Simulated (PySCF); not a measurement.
# C4H12N2OSi2: what the fields show

```yaml
atoms:
  - { symbol: C, position_ang: [2.9441, 0.6888, -0.6651] }
  - { symbol: C, position_ang: [2.2542, 0.6954, 0.6897] }
  - { symbol: O, position_ang: [1.3155, -0.3321, 0.8122] }
  - { symbol: Si, position_ang: [-0.0687, -0.5248, -0.0227] }
  - { symbol: C, position_ang: [-0.7383, -2.0808, 0.8937] }
  - { symbol: C, position_ang: [-2.0829, -2.2946, 0.4969] }
  - { symbol: N, position_ang: [-3.1701, -2.3997, 0.1475] }
  - { symbol: Si, position_ang: [-1.4611, 1.3011, 0.1548] }
  - { symbol: N, position_ang: [-2.9071, 0.8620, -0.6583] }
  - { symbol: H, position_ang: [2.2248, 0.9101, -1.4492] }
  - { symbol: H, position_ang: [3.7333, 1.4350, -0.6840] }
  - { symbol: H, position_ang: [3.3761, -0.2906, -0.8537] }
  - { symbol: H, position_ang: [2.9885, 0.5425, 1.4878] }
  - { symbol: H, position_ang: [1.7585, 1.6612, 0.8483] }
  - { symbol: H, position_ang: [0.2314, -0.9898, -1.3921] }
  - { symbol: H, position_ang: [-0.7041, -1.9308, 1.9731] }
  - { symbol: H, position_ang: [-0.1447, -2.9627, 0.6547] }
  - { symbol: H, position_ang: [-1.6339, 1.7508, 1.5577] }
  - { symbol: H, position_ang: [-0.9790, 2.5010, -0.5507] }
  - { symbol: H, position_ang: [-3.6496, 1.5351, -0.7534] }
  - { symbol: H, position_ang: [-3.2957, -0.0602, -0.5330] }
```

Geometry: GFN2-xTB.

Level of theory: PBE0/pcSseg-1, SCF density, gas phase, non-relativistic in PySCF 2.14.0.

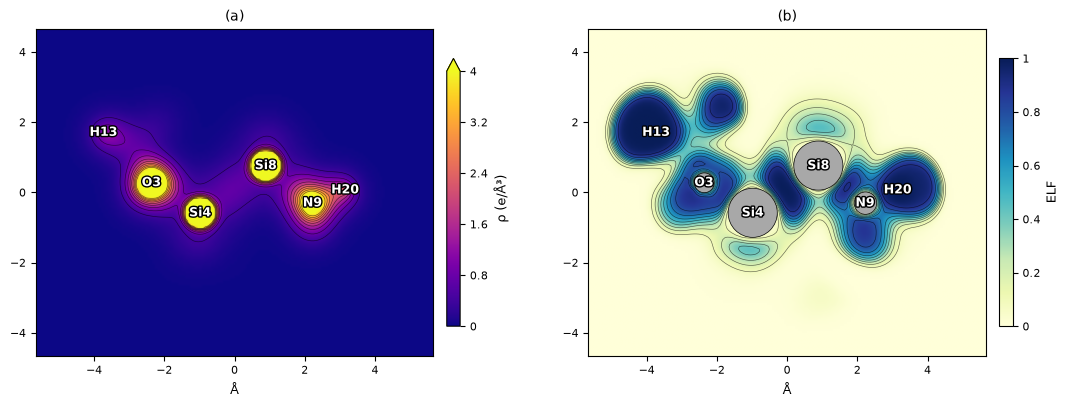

Figure 1. (a) electron density; (b) electron localisation function on the plane of atoms Si4, Si8 and N9. Grey discs cover the atomic cores in the ELF map.

**Read the bonding off the picture.**

The plane passes through O, Si, N and H nuclei.
Si–O (1.63 Å): ρ at the midpoint is about 1.2 e/Å³; the ELF peaks at about 0.85 between the atoms; a short, strongly polar bond.
Si–N (1.72 Å): ρ is about 1.1 e/Å³ halfway; the ELF peaks at about 0.90 between the atoms; a shared but strongly polarised pair.
Si–Si (2.30 Å): ρ at the midpoint is about 0.71 e/Å³; the ELF peaks at about 1 between the atoms; a covalent bond.
The ELF also peaks beside O3, away from the bonds: lone-pair regions.

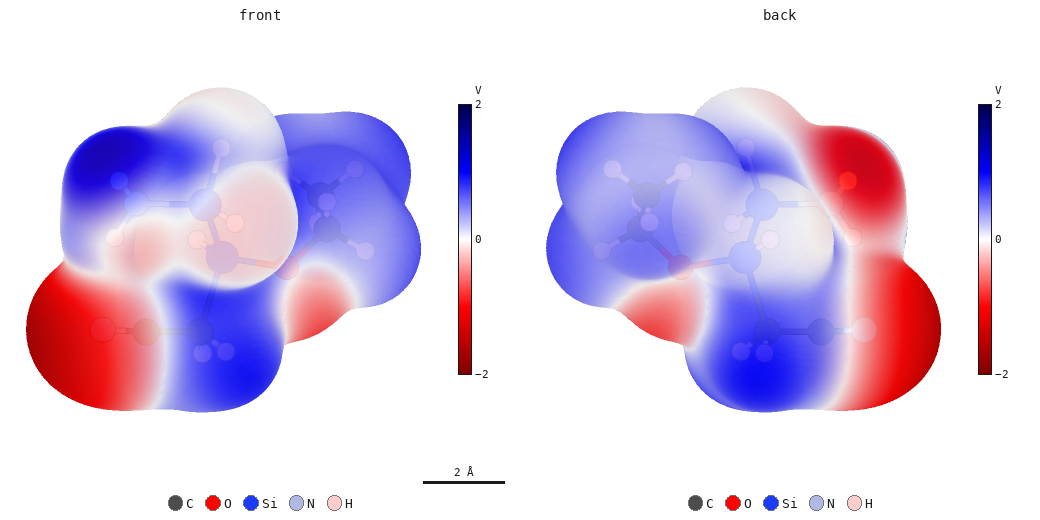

Figure 2. The molecular electrostatic potential painted on the density surface at 0.001 e/bohr³, seen from the front and from behind; the colour scale runs from red (negative) to blue (positive).

**Describe the electrostatic potential map.**

The most negative region (about −1.6 V) lies over N7, the most positive (about +1.2 V) over H20. N7 is a likely acceptor of a hydrogen bond.

**How polar is the molecule by this calculation?**

Its dipole moment is 3.70 D.

Cost: the PBE0/pcSseg-1 NMR shielding run behind this (21 atoms in its input) took 1.7 min (wall time) on one thread of Arm Neoverse N1, with a peak memory of 1.1 GiB. The host was shared, so the time is rough.
